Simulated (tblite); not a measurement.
# Run report: C3H8OSSi, geometry relaxation (part 1 of 2)

System: C3H8OSSi, SMILES C=CO[SiH2]SC.
Method: GFN2-xTB geometry optimisation, gas phase (tblite 0.8.0).

It belongs to a series of runs on one base structure; here: H on Si replaced by SCH3.

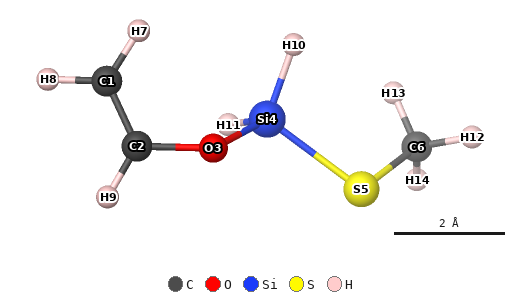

Fig. 1: The input geometry (ball-and-stick view, seen at a tilt; atoms are numbered from 1 in the order of the input).

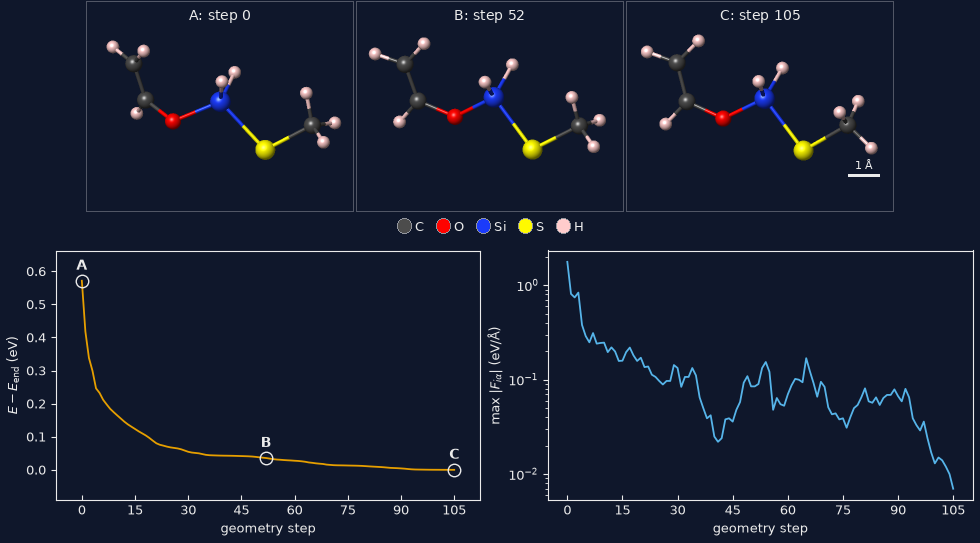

Fig. 2: Frames of the relaxation (ball-and-stick view, seen at a tilt) above the curves, on which the letters mark them (steps are counted from 0).

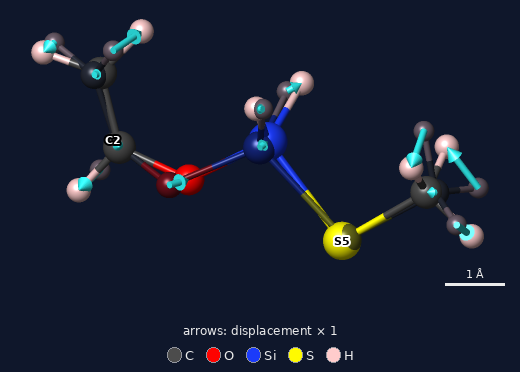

Fig. 3: Start (faint) and end (solid) with the displacements as teal arrows, at true length (ball-and-stick view, seen at a tilt). The two geometries are laid on each other by the best rigid fit. After 105 geometry steps the energy has fallen by 0.571 eV. Largest force component: 1.8 eV/Å at the start, 0.007 eV/Å at the end. H13 moves most after the best rigid fit: 1.01 Å. By element the largest moves are H 1.01 Å, O 0.50 Å, Si 0.23 Å, C 0.18 Å, S 0.08 Å. Among the contacts that change: O3–Si4 1.718 → 1.616 Å, C2–O3 1.395 → 1.343 Å, C6–H13 1.114 → 1.085 Å, Si4–S5 2.150 → 2.125 Å. Among the angles that change: C1–C2–O3 116.5° → 126.1°, C2–O3–Si4 121.5° → 130.8°, O3–Si4–S5 110.1° → 101.4°. (Atoms are counted from 1 in the order of the input.)

The input and output of the run follow.

### Input
```
{"job": {"kind": "relax", "xc": "GFN2-xTB", "basis": "xTB"}, "charge": 0, "multiplicity": 1}
C     -2.961500     0.008300    -0.736100
C     -2.520100     0.932000     0.097800
O     -1.239600     1.430000    -0.145900
Si     0.139300     0.404500    -0.132600
S      1.807400     1.422800     0.764500
C      3.214700     0.277400     0.564500
H     -2.387600    -0.334500    -1.596800
H     -3.945600    -0.389500    -0.548500
H     -3.050800     1.289000     0.957500
H      0.551500    -0.029100    -1.454700
H     -0.081000    -0.800100     0.703700
H      4.020900     0.819200     0.040200
H      2.926300    -0.599100    -0.060500
H      3.525400    -0.151400     1.524700
```

The first line tells a small driver script what to run in tblite; the rest is the geometry in Å.

Launch command:
```bash
OMP_NUM_THREADS=1 python <driver script> task.json out
```

### The program's output
```
step      E/eV     max force
  0    -532.41495    2.270
  1    -532.56861    1.341
  2    -532.64827    0.858
  3    -532.68720    0.945
  4    -532.74018    0.388
  5    -532.75406    0.366
  6    -532.77465    0.283
  7    -532.78877    0.363
  8    -532.80214    0.291
  9    -532.81234    0.256
 10    -532.82205    0.260
 11    -532.83148    0.234
 12    -532.84096    0.235
 13    -532.84921    0.224
 14    -532.85613    0.205
 15    -532.86297    0.224
 16    -532.86991    0.270
 17    -532.87608    0.264
 18    -532.88230    0.214
 19    -532.88969    0.197
 20    -532.89812    0.238
 21    -532.90609    0.172
 22    -532.91066    0.162
 23    -532.91331    0.132
 24    -532.91630    0.135
 25    -532.91858    0.118
 26    -532.92014    0.116
 27    -532.92171    0.132
 28    -532.92433    0.151
 29    -532.92809    0.182
 30    -532.93187    0.146
 31    -532.93417    0.096
 32    -532.93536    0.115
 33    -532.93653    0.119
 34    -532.93886    0.156
 35    -532.94115    0.128
 36    -532.94226    0.079
 37    -532.94269    0.067
 38    -532.94304    0.044
 39    -532.94336    0.042
 40    -532.94358    0.033
 41    -532.94372    0.032
 42    -532.94389    0.032
 43    -532.94415    0.048
 44    -532.94448    0.055
 45    -532.94482    0.046
 46    -532.94516    0.062
 47    -532.94557    0.069
 48    -532.94620    0.103
 49    -532.94719    0.134
 50    -532.94851    0.120
 51    -532.94965    0.105
 52    -532.95077    0.110
 53    -532.95248    0.154
 54    -532.95408    0.194
 55    -532.95534    0.167
 56    -532.95600    0.054
 57    -532.95687    0.072
 58    -532.95757    0.065
 59    -532.95813    0.061
 60    -532.95893    0.080
 61    -532.95955    0.095
 62    -532.96064    0.111
 63    -532.96203    0.120
 64    -532.96409    0.123
 65    -532.96525    0.194
 66    -532.96678    0.174
 67    -532.96783    0.092
 68    -532.96869    0.069
 69    -532.97061    0.103
 70    -532.97149    0.087
 71    -532.97235    0.061
 72    -532.97271    0.045
 73    -532.97287    0.046
 74    -532.97308    0.041
 75    -532.97335    0.039
 76    -532.97358    0.038
 77    -532.97379    0.042
 78    -532.97409    0.050
 79    -532.97454    0.057
 80    -532.97522    0.070
 81    -532.97596    0.085
 82    -532.97661    0.062
 83    -532.97719    0.063
 84    -532.97782    0.070
 85    -532.97850    0.064
 86    -532.97947    0.077
 87    -532.98046    0.075
 88    -532.98091    0.082
 89    -532.98140    0.115
 90    -532.98207    0.070
 91    -532.98287    0.062
 92    -532.98397    0.084
 93    -532.98485    0.073
 94    -532.98539    0.043
 95    -532.98561    0.035
 96    -532.98575    0.031
 97    -532.98593    0.043
 98    -532.98610    0.030
 99    -532.98619    0.017
100    -532.98623    0.016
101    -532.98629    0.021
102    -532.98634    0.019
103    -532.98637    0.014
104    -532.98639    0.014
105    -532.98640    0.009
```

### Trajectory as extended XYZ (Å, eV, eV/Å), 16 of the 106 frames kept, from step=0 to step=105
```
14
Properties=species:S:1:pos:R:3:forces:R:3 step=0 energy=-532.41495
C    -2.9615    0.0083   -0.7361   -0.6590  -0.0960   0.1950
C    -2.5201    0.9320    0.0978    1.7720  -0.3860  -1.3650
O    -1.2396    1.4300   -0.1459    0.9880  -1.2160   0.9710
Si    0.1393    0.4045   -0.1326   -1.2240   0.6840   0.4440
S     1.8074    1.4228    0.7645   -0.1270   0.2270   0.0710
C     3.2147    0.2774    0.5645   -0.0220  -0.9890  -0.7820
H    -2.3876   -0.3345   -1.5968   -0.3120   0.1580   0.5190
H    -3.9456   -0.3895   -0.5485    0.0300  -0.1410  -0.3300
H    -3.0508    1.2890    0.9575    0.1250   0.2990   0.1040
H     0.5515   -0.0291   -1.4547   -0.0990   0.1070  -0.2260
H    -0.0810   -0.8001    0.7037   -0.1230   0.3390  -0.1940
H     4.0209    0.8192    0.0402   -0.3690  -0.2760   0.5400
H     2.9263   -0.5991   -0.0605    0.0410   0.7180   0.2580
H     3.5254   -0.1514    1.5247   -0.0210   0.5740  -0.2050
14
Properties=species:S:1:pos:R:3:forces:R:3 step=7 energy=-532.78877
C    -2.9788    0.0026   -0.7413    0.1030   0.0170   0.0590
C    -2.4296    0.8870    0.0696    0.2010   0.1450   0.0930
O    -1.1463    1.3457   -0.0049   -0.0810  -0.2790  -0.0250
Si    0.1711    0.3928   -0.1058   -0.3120  -0.1480   0.1130
S     1.7973    1.4468    0.7630    0.0240   0.1340   0.0010
C     3.1678    0.2592    0.5339    0.2060   0.0290   0.0530
H    -2.4205   -0.3765   -1.5784    0.0070  -0.1420   0.0240
H    -3.9776   -0.3766   -0.5928    0.1320   0.2570  -0.0630
H    -2.9569    1.3366    0.9034   -0.0370  -0.0350  -0.0450
H     0.5091    0.0156   -1.4710    0.0140   0.0350  -0.1030
H    -0.1115   -0.7940    0.7010    0.1140  -0.0790  -0.0340
H     3.9944    0.8027    0.0791   -0.1170  -0.0350  -0.0700
H     2.8813   -0.5817   -0.0930   -0.0580   0.1500   0.1130
H     3.4996   -0.0808    1.5152   -0.1950  -0.0470  -0.1150
14
Properties=species:S:1:pos:R:3:forces:R:3 step=14 energy=-532.85613
C    -2.9357    0.0073   -0.7358   -0.0820   0.0120  -0.0570
C    -2.3816    0.8809    0.0789   -0.0040   0.0420   0.0630
O    -1.0921    1.2688    0.0822   -0.0750   0.0150   0.0750
Si    0.1960    0.3105   -0.0867   -0.0990   0.0510   0.0550
S     1.7627    1.4826    0.7264    0.1000   0.1140   0.0700
C     3.1359    0.3003    0.5307    0.0190  -0.1130  -0.0350
H    -2.3998   -0.4722   -1.5316    0.1380  -0.0400   0.0070
H    -3.9773   -0.2241   -0.6417   -0.1040  -0.0150  -0.0220
H    -2.9463    1.3592    0.8660   -0.0860   0.1270   0.0370
H     0.4855    0.0580   -1.4876    0.0660  -0.1460  -0.1280
H    -0.0471   -0.8939    0.7009    0.1580  -0.1010  -0.0630
H     3.9724    0.8057    0.0526   -0.0890  -0.0040   0.1390
H     2.8082   -0.5255   -0.0868    0.0190  -0.0580  -0.0860
H     3.4187   -0.0780    1.5102    0.0380   0.1170  -0.0540
14
Properties=species:S:1:pos:R:3:forces:R:3 step=21 energy=-532.90609
C    -2.9319    0.0334   -0.7332   -0.0980  -0.0760   0.0120
C    -2.3980    0.8935    0.1084    0.0550   0.0140   0.0380
O    -1.0913    1.1738    0.2182    0.0490   0.0480   0.0960
Si    0.2095    0.2722   -0.0788    0.0410   0.0150  -0.0250
S     1.7462    1.5172    0.7012   -0.1300  -0.0940  -0.0610
C     3.0912    0.3077    0.5134    0.0770   0.0520   0.0200
H    -2.3403   -0.5412   -1.4222    0.0150   0.0280   0.0090
H    -3.9927   -0.1092   -0.7339   -0.1150  -0.0750  -0.0960
H    -2.9912    1.4582    0.8159   -0.0380   0.0840  -0.0420
H     0.4865    0.0116   -1.4931   -0.0500   0.0500   0.0180
H     0.1382   -1.0057    0.6291    0.0210   0.0300   0.0290
H     3.9370    0.8223    0.0762    0.0840   0.0140  -0.0980
H     2.7696   -0.5098   -0.1239    0.1110   0.0470   0.0830
H     3.3665   -0.0446    1.5006   -0.0200  -0.1360   0.0160
14
Properties=species:S:1:pos:R:3:forces:R:3 step=28 energy=-532.92433
C    -2.9501    0.0307   -0.7227    0.0080   0.0100  -0.0200
C    -2.4202    0.8969    0.1194    0.0250   0.0400  -0.0060
O    -1.1077    1.1450    0.2755    0.0060  -0.0930  -0.0510
Si    0.1964    0.2621   -0.0803    0.0940   0.0340   0.0130
S     1.7449    1.5060    0.6900   -0.0780  -0.0840  -0.0550
C     3.1110    0.3149    0.5150    0.0140  -0.0340  -0.0200
H    -2.3270   -0.5479   -1.3812   -0.0160  -0.0610   0.0260
H    -4.0135   -0.1104   -0.7885    0.0680   0.0460   0.0090
H    -3.0121    1.5161    0.7807   -0.0810   0.0000  -0.0020
H     0.4541    0.0216   -1.5059   -0.0950   0.0660   0.0970
H     0.1872   -1.0193    0.6262   -0.0340   0.0320  -0.0090
H     3.9559    0.8335    0.0770    0.0430   0.0250   0.0340
H     2.8111   -0.5055   -0.1252    0.0060  -0.0010  -0.0440
H     3.3693   -0.0642    1.4977    0.0390   0.0180   0.0290
14
Properties=species:S:1:pos:R:3:forces:R:3 step=35 energy=-532.94115
C    -2.9481    0.0350   -0.7270    0.0290  -0.0580   0.0380
C    -2.4294    0.8996    0.1246   -0.0410   0.0240  -0.0530
O    -1.1229    1.0633    0.3849   -0.0280   0.0440   0.0270
Si    0.1872    0.2315   -0.0553   -0.0280  -0.0120   0.0130
S     1.7416    1.4860    0.6583    0.1110   0.0420   0.0470
C     3.1366    0.3182    0.5053   -0.0320   0.0220  -0.0040
H    -2.3233   -0.6410   -1.2852   -0.0380   0.0200   0.0180
H    -4.0096   -0.0275   -0.8764    0.0300   0.0210  -0.0040
H    -3.0389    1.5915    0.6953    0.0130  -0.0250  -0.0150
H     0.3366    0.0829   -1.4988   -0.0060  -0.0370  -0.0520
H     0.2459   -1.0637    0.6147   -0.0240  -0.0360  -0.0100
H     3.9871    0.8628    0.1067   -0.0350  -0.0100   0.0400
H     2.8663   -0.4914   -0.1627    0.0360   0.0120   0.0010
H     3.3703   -0.0677    1.4934    0.0130  -0.0060  -0.0470
```

Time and hardware: the GFN2-xTB geometry optimisation behind this (14 atoms in its input) took 0.49 s of wall time on one thread of Arm Neoverse V2, with a peak memory of 0.18 GiB. The host was shared with other jobs, which can slow a run.
